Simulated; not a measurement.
**ZnO: a failed or faulty run and its cure**

System: ZnO (slab, 4 atoms in the cell).
Method of run A: DFT, PBE, dispersion d3bj, plane waves, PAW, no spin polarisation.

Some settings of this run were made unusual or wrong on purpose. Text and figures count atoms from 1; the logs count them from 0 in places.

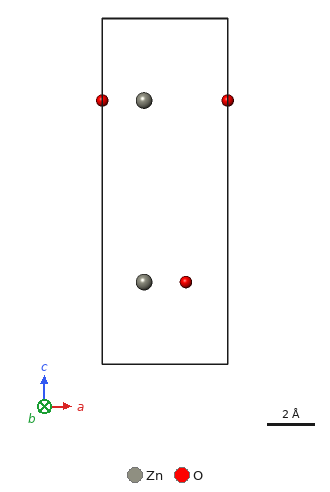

The structure as given in the input (ball-and-stick view of the cell of the calculation, with the vacuum cut short, along the b axis). An atom can appear more than once, as a periodic image.

**Input file, run A**
```yaml
crystal:
  lattice:
    - [6.18079466, 0.0, 0.0]
    - [-3.09039733, 5.35272519, 0.0]
    - [0.0, 0.0, 33.07020675]
  atoms:
    - { symbol: Zn, position: [0.3333333333, 0.6666666667, 0.2571428571] }
    - { symbol: O, position: [0.6666666667, 0.3333333333, 0.2571428571] }
    - { symbol: Zn, position: [0.3333333333, 1.1666666667, 0.4914285714] }
    - { symbol: O, position: [0.0, 1.5, 0.4914285714] }
basis:
  ecutwfc: 420
kpoints:
  mp_grid: { grid: [9, 9, 1] }
hamiltonian:
  xc: pbe
  dispersion: d3bj
scf:
  occupations: { method: gaussian, width: 0.05 }
  max_iter: 50
output:
  forces: true
  eigenvalues: true
efield:
  axis: 3
  dipole_correction: true
  ramp_width: 0.04
```

Launched with:
```bash
dft run input.yaml --threads 4 --pin off --max-ram 12288MiB --backend cpu --events-out ev --progress --plain --runs-dir out
```

Hardware: 4 threads of Arm Neoverse V1, 24 GiB of memory available, shared host.

**Output, shortened to warnings, some set-up lines, iterations and results (run A)**
```
Basis set: ecut = 420 eV, 21405 PW (Γ), exchange–correlation on 90×90×450 points (8 copies of the dense FFT grid, shifted against one another)
Symmetry: 2 space group operations
k-points: 25 of 81 (time reversal used)
Initial density: superposition of atomic densities (neutral atoms: chi_scale 0, normalization atom), corrected by the library's trained network
[...]
SCF iter   1: F=—  HF=-7758.651779 eV  |F-HF|=—  |Δ(HF+E_count)|=         —  Δρ=7.00e-3  dr2=2.57e-1  ethr=1.77e-3  p=0.000 e·Å  D=6.26e-7 V/Å  ΔV_dip=-0.00 eV  …
SCF iter   2: F=—  HF=-7758.794235 eV  |F-HF|=—  |Δ(HF+E_count)|=   1.42e-1  Δρ=1.77e-2  dr2=1.16e0  ethr=7.14e-4  p=-0.000 e·Å  D=-6.60e-6 V/Å  ΔV_dip=0.00 eV  …
SCF iter   3: F=—  HF=-7758.637851 eV  |F-HF|=—  |Δ(HF+E_count)|=   1.56e-1  Δρ=5.79e-4  dr2=5.04e-3  ethr=7.14e-4  p=-0.000 e·Å  D=-4.87e-6 V/Å  ΔV_dip=0.00 eV  …
SCF iter   4: F=—  HF=-7758.639565 eV  |F-HF|=—  |Δ(HF+E_count)|=   1.71e-3  Δρ=4.12e-4  dr2=2.93e-3  ethr=1.40e-5  p=0.000 e·Å  D=2.75e-6 V/Å  ΔV_dip=-0.00 eV  …
SCF iter   5: F=—  HF=-7758.639577 eV  |F-HF|=—  |Δ(HF+E_count)|=   1.23e-5  Δρ=5.61e-4  dr2=5.67e-3  ethr=8.14e-6  p=0.000 e·Å  D=9.33e-6 V/Å  ΔV_dip=-0.00 eV  …
[... 7 lines ...]
SCF iter  13: F=—  HF=-7758.639773 eV  |F-HF|=—  |Δ(HF+E_count)|=   2.93e-8  Δρ=6.03e-6  dr2=1.11e-6  ethr=1.74e-9  p=0.000 e·Å  D=3.51e-7 V/Å  ΔV_dip=-0.00 eV  …
SCF iter  14: F=—  HF=-7758.639773 eV  |F-HF|=—  |Δ(HF+E_count)|=   2.30e-7  Δρ=2.01e-6  dr2=1.16e-7  ethr=1.74e-9  p=0.000 e·Å  D=2.35e-7 V/Å  ΔV_dip=-0.00 eV  …
SCF iter  15: F=—  HF=-7758.639773 eV  |F-HF|=—  |Δ(HF+E_count)|=   4.08e-7  Δρ=3.44e-6  dr2=3.60e-7  ethr=2.78e-10  p=0.000 e·Å  D=2.74e-7 V/Å  ΔV_dip=-0.00 eV  …
SCF iter  16: F=-7758.639773 eV  HF=-7758.639773 eV  |F-HF|=4.03e-8  |Δ(HF+E_count)|=   2.50e-8  Δρ=1.49e-6  dr2=6.58e-8  ethr=2.78e-10  p=0.000 e·Å  D=2.76e-7 V/Å  …
SCF 1 converged in 16 iterations: F = -7758.639773 eV  dr2 = 6.58e-8
SCF converged after 16 iterations
Free energy (F): -7758.639773 eV
Harris-Foulkes:  -7758.639773 eV  (|F-HF|=4.03e-8)
Internal energy: -7758.592638 eV  (E = F + TS)
E sigma→0 (E₀):  -7758.616206 eV
Entropy (-TS):   -0.047135 eV (-11.784 meV/atom)
Fermi energy:    -5.658626 eV
Dipole field:    D = -0.000063 V/Å  (p = -0.000382 e·Å, saw-weighted, corrected)
Work function:   Φ+ = 6.2433 eV   Φ− = 6.2412 eV
Levels:          The Fermi level and band energies are counted from a zero that moves with the ramp; work functions are not
--- Per-component energies (eV) ---
  E_band       = -377.574584
  E_kinetic    = 586.756712
  E_local      = -13890.378807  (includes V_loc(G=0)·N_el)
  E_nonlocal   = 1330.172208
  E_hartree    = 6366.655510
  E_xc         = -406.154899
  E_vxc        = -269.851992  (∫ρ·V_xc dr)
  E_paw        = -3971.848928  (= ΣΔE_a)
  E_vpaw       = -867.587434  (= ΣTr[D̂ρ^β])
  E_aug_tail   = 0.003704  (compensation charges beyond the density's cutoff)
  E_efield     = 0.000000  (sawtooth field / dipole correction)
  E_vefield    = 0.000000  (∫n·V_field dr)
  E_ewald      = 2226.315015
  E_disp       = -0.113153  (pairwise vdW)
  E_smearing   = -0.047135  (= −TS)
  E_closure    = 0.000000  (closes the sum)
  Σ components = -7758.639773   (vs F -7758.639773, Δ=0.00e0)
--- Forces (eV/Å), atoms counted from 1 ---
  atom   1  Zn    -0.00015808    -0.00009127     0.00231643
  atom   2  O     -0.00045136    -0.00026059     0.00043514
  atom   3  Zn     0.00015793     0.00009118    -0.00231642
  atom   4  O      0.00045135     0.00026059    -0.00043502
  max |Σ_I F_I| component: 1.49e-7 eV/Å
```

Diagnose this run and give a change of the input that cures it.

Answer. The input was spoiled on purpose: a lattice typed in bohr (`crystal.lattice`). Numbers in bohr are read as ångström, so the cell is 1.89 times too large and the atoms hardly bond. The run converged all the same; its numbers are those of the faulty input and shouldn't be used.

A run of the same system that converges differs from this input as follows (lines with − go, lines with + come):
```diff
-    - [6.18079466, 0.0, 0.0]
-    - [-3.09039733, 5.35272519, 0.0]
-    - [0.0, 0.0, 33.07020675]
+    - [3.2707357223, 0.0, 0.0]
+    - [-1.6353678612, 2.8325402246, 0.0]
+    - [0.0, 0.0, 17.5]
-  max_iter: 50
```

**Output, shortened to warnings, some set-up lines, iterations and results (run B)**
```
Basis set: ecut = 420 eV, 3227 PW (Γ), exchange–correlation on 48×48×240 points (8 copies of the dense FFT grid, shifted against one another)
Symmetry: 2 space group operations
k-points: 25 of 81 (time reversal used)
Initial density: superposition of atomic densities (neutral atoms: chi_scale 0, normalization atom), corrected by the library's trained network
[...]
SCF iter   1: F=—  HF=-7773.239169 eV  |F-HF|=—  |Δ(HF+E_count)|=         —  Δρ=2.55e-3  dr2=5.33e-3  ethr=1.77e-3  p=0.000 e·Å  D=5.63e-6 V/Å  ΔV_dip=-0.00 eV  …
SCF iter   2: F=—  HF=-7773.241084 eV  |F-HF|=—  |Δ(HF+E_count)|=   1.91e-3  Δρ=8.58e-4  dr2=7.42e-4  ethr=1.48e-5  p=-0.000 e·Å  D=-3.43e-5 V/Å  ΔV_dip=0.00 eV  …
SCF iter   3: F=—  HF=-7773.241269 eV  |F-HF|=—  |Δ(HF+E_count)|=   1.86e-4  Δρ=5.94e-4  dr2=3.00e-4  ethr=2.06e-6  p=-0.000 e·Å  D=-6.46e-6 V/Å  ΔV_dip=0.00 eV  …
SCF iter   4: F=—  HF=-7773.241723 eV  |F-HF|=—  |Δ(HF+E_count)|=   4.54e-4  Δρ=3.27e-4  dr2=1.19e-4  ethr=8.35e-7  p=0.000 e·Å  D=2.44e-6 V/Å  ΔV_dip=-0.00 eV  …
SCF iter   5: F=—  HF=-7773.241788 eV  |F-HF|=—  |Δ(HF+E_count)|=   6.41e-5  Δρ=6.57e-5  dr2=5.54e-6  ethr=3.30e-7  p=0.000 e·Å  D=2.12e-6 V/Å  ΔV_dip=-0.00 eV  …
SCF iter   6: F=—  HF=-7773.241835 eV  |F-HF|=—  |Δ(HF+E_count)|=   4.73e-5  Δρ=1.23e-5  dr2=1.65e-7  ethr=1.54e-8  p=-0.000 e·Å  D=-3.02e-6 V/Å  ΔV_dip=0.00 eV  …
SCF iter   7: F=-7773.241835 eV  HF=-7773.241835 eV  |F-HF|=3.71e-9  |Δ(HF+E_count)|=   6.80e-7  Δρ=3.60e-6  dr2=1.59e-8  ethr=2.78e-10  p=0.000 e·Å  D=5.46e-6 V/Å  …
SCF 1 converged in 7 iterations: F = -7773.241835 eV  dr2 = 1.59e-8
SCF converged after 7 iterations
Free energy (F): -7773.241835 eV
Harris-Foulkes:  -7773.241835 eV  (|F-HF|=3.71e-9)
Internal energy: -7773.241835 eV  (E = F + TS)
E sigma→0 (E₀):  -7773.241835 eV
Fermi energy:    -0.868396 eV
Dipole field:    D = -0.000008 V/Å  (p = -0.000007 e·Å, saw-weighted, corrected)
Work function:   Φ+ = 4.4937 eV   Φ− = 4.4936 eV
Levels:          The Fermi level and band energies are counted from a zero that moves with the ramp; work functions are not
--- Per-component energies (eV) ---
  E_band       = -252.214863
  E_kinetic    = 608.604423
  E_local      = -18017.999127  (includes V_loc(G=0)·N_el)
  E_nonlocal   = 1331.817860
  E_hartree    = 8493.256534
  E_xc         = -418.703921
  E_vxc        = -287.871666  (∫ρ·V_xc dr)
  E_paw        = -3976.924738  (= ΣΔE_a)
  E_vpaw       = -873.283970  (= ΣTr[D̂ρ^β])
  E_aug_tail   = 0.004192  (compensation charges beyond the density's cutoff)
  E_efield     = 0.000000  (sawtooth field / dipole correction)
  E_vefield    = 0.000000  (∫n·V_field dr)
  E_ewald      = 4207.125588
  E_disp       = -0.422646  (pairwise vdW)
  E_smearing   = -0.000000  (= −TS)
  E_closure    = -0.000000  (closes the sum)
  Σ components = -7773.241835   (vs F -7773.241835, Δ=0.00e0)
--- Forces (eV/Å), atoms counted from 1 ---
  atom   1  Zn    -0.00364718    -0.00210570     0.07605282
  atom   2  O     -0.01159989    -0.00669720     0.00941945
  atom   3  Zn     0.00364750     0.00210589    -0.07606910
  atom   4  O      0.01159935     0.00669689    -0.00938832
  max |Σ_I F_I| component: 1.48e-5 eV/Å
```

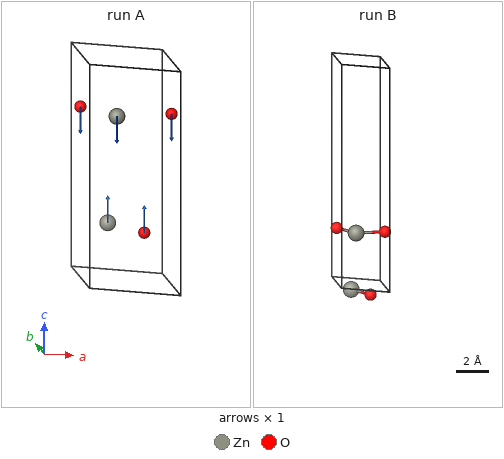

The two input geometries at one scale (ball-and-stick view of the cell of the calculation, with the vacuum cut short, seen slightly off an axis). The blue arrows on the first give the shifts of the atoms relative to the cell, with their mean removed, at true length. The largest moves relative to the cell, 1.82 Å, are those of Zn and O atoms. Largest moves by element: Zn 1.82 Å, O 1.82 Å. (The mean shift of all atoms is removed.) In the plane the drawn cell goes a 6.181 → 3.271 Å (−47.1 %), b 6.181 → 3.271 Å (−47.1 %). Among the contacts that change: O–Zn 3.568 → 1.888 Å.

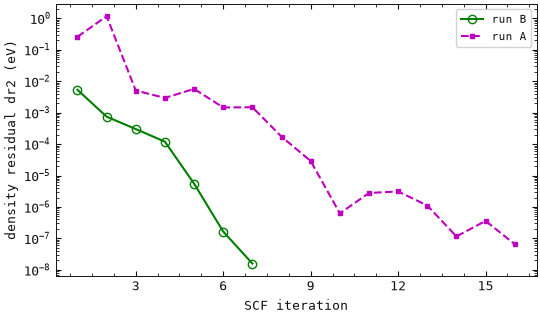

Convergence of the two runs: density residual dr2 against the SCF iteration. Run B takes 7 iterations in all, and run A takes 16.

**The two runs side by side**

| quantity | run A | run B |
| --- | --- | --- |
| outcome | converged | converged |
| free energy per atom (eV) | −1939.6599 | −1943.3105 |
| energy per atom, smearing taken to zero (eV) | −1939.6541 | −1943.3105 |
| gap on the mesh (eV) | 0.00 | 1.34 |
| work function (eV) | – | 4.49 |
| largest force (eV/Å) | 0.002 | 0.076 |
| SCF iterations | 16 | 7 |
| irreducible k-points | 25 | 25 |
| plane waves at Γ | 21405 | 3227 |
| wall time (shared host) | 22 s | 2.5 s |

With the same functional and potentials, run B lies 3650.5 meV per atom lower. A gap of 1.34 eV opens on the mesh, where run A has none. The largest force goes from 0.002 to 0.076 eV/Å. The SCF takes 7 iterations against 16. The plane waves at Γ go from 21405 to 3227. On the same kind of shared host run B took about 0.11 times as long.
